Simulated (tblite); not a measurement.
## Property calculation of C5H5Ga

The run: property calculation of C5H5Ga. Method and program: GFN1-xTB, U-SCC, ddCOSMO solvent (tblite 0.8.0).

The geometry comes from this level: GFN2-xTB.

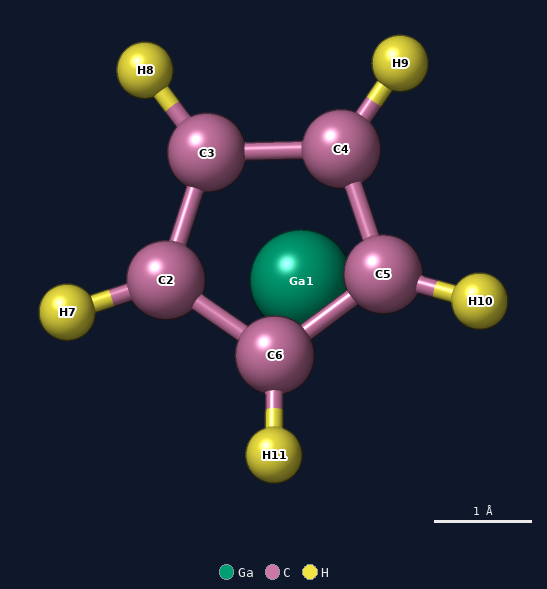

**Figure 1.** The input geometry (ball-and-stick view, seen at a tilt; atoms are numbered from 1 in the order of the input). Sticks mark near contacts. Bond lengths as drawn: C–C 1.41 Å and C–H 1.08 Å.

Input (job.py):
```python
# GFN1-xTB spin-state energies
import json
import numpy as np
from tblite.interface import Calculator

symbols = ["Ga", "C", "C", "C", "C", "C", "H", "H", "H", "H", "H"]
numbers = np.array([31, 6, 6, 6, 6, 6, 1, 1, 1, 1, 1])
positions = np.array([
    [-0.023310, 0.028610, -2.055610],
    [-0.903960, 0.778970, 0.178470],
    [0.465210, 1.100680, 0.158720],
    [1.193550, -0.102020, 0.131660],
    [0.274480, -1.166930, 0.135330],
    [-1.021640, -0.622160, 0.164830],
    [-1.714960, 1.479630, 0.304260],
    [0.881750, 2.090280, 0.266900],
    [2.265420, -0.193660, 0.216520],
    [0.522130, -2.213610, 0.222600],
    [-1.938690, -1.179770, 0.276310],
]) / 0.529177210903  # angstrom to bohr

def run(charge, uhf):
    xtb = Calculator("GFN1-xTB", numbers, positions, charge=charge, uhf=uhf)
    xtb.set("verbosity", 0)
    xtb.add("spin-polarization", 1.0)
    xtb.add("ddX-solvation", 24.5, "cosmo")
    return xtb.singlepoint()

states = [[0, 0], [0, 2], [0, 4], [0, 6]]  # charge, unpaired electrons
runs = [run(q, n) for q, n in states]
e = np.array([x.get('energy') for x in runs])
for (q, n), x in zip(states, e):
    print(f"charge {q:+d}, {n} unpaired: E = {x:.8f} Eh, relative {(x - e[0]) * 27.211386:.4f} eV")
out = {k: np.asarray(runs[0].get(k)).tolist() for k in ("energy", "gradient", "charges", "dipole", "orbital-energies", "orbital-occupations")}
out.update(symbols=symbols, positions=(positions * 0.529177210903).tolist(), state_energies=e.tolist(), state_charges=[x.get("charges").tolist() for x in runs])
json.dump(out, open("results.json", "w"))
```

Run as:
```bash
python job.py
```

Output:
```
charge +0, 0 unpaired: E = -14.55839772 Eh, relative 0.0000 eV
charge +0, 2 unpaired: E = -14.36051109 Eh, relative 5.3848 eV
charge +0, 4 unpaired: E = -14.17402720 Eh, relative 10.4593 eV
charge +0, 6 unpaired: E = -13.90741248 Eh, relative 17.7142 eV
```

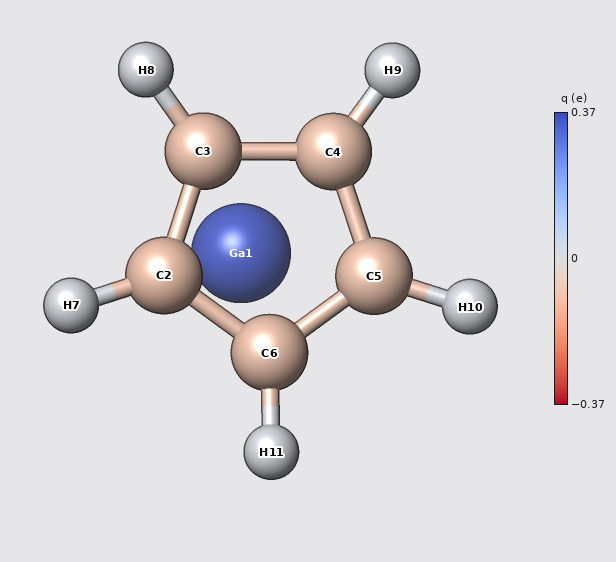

**Figure 2.** Mulliken charges, as the colour of each atom (ball-and-stick view, seen on its broad side; atoms are numbered from 1 in the order of the input). By element: Ga +0.35, C −0.08 and H +0.01 e.

Results in brief:

- outcome: converged
- total energy: −14.558398 hartree
- basis functions: 39
- largest force: 0.564 eV/Å
- HOMO: −10.43 eV
- LUMO: −4.75 eV
- dipole moment: 3.93 D
- hardware: 1 thread of Arm Neoverse N1, 24 GiB of memory available, shared host
- wall time: 1.2 s
- peak memory: 0.11 GiB
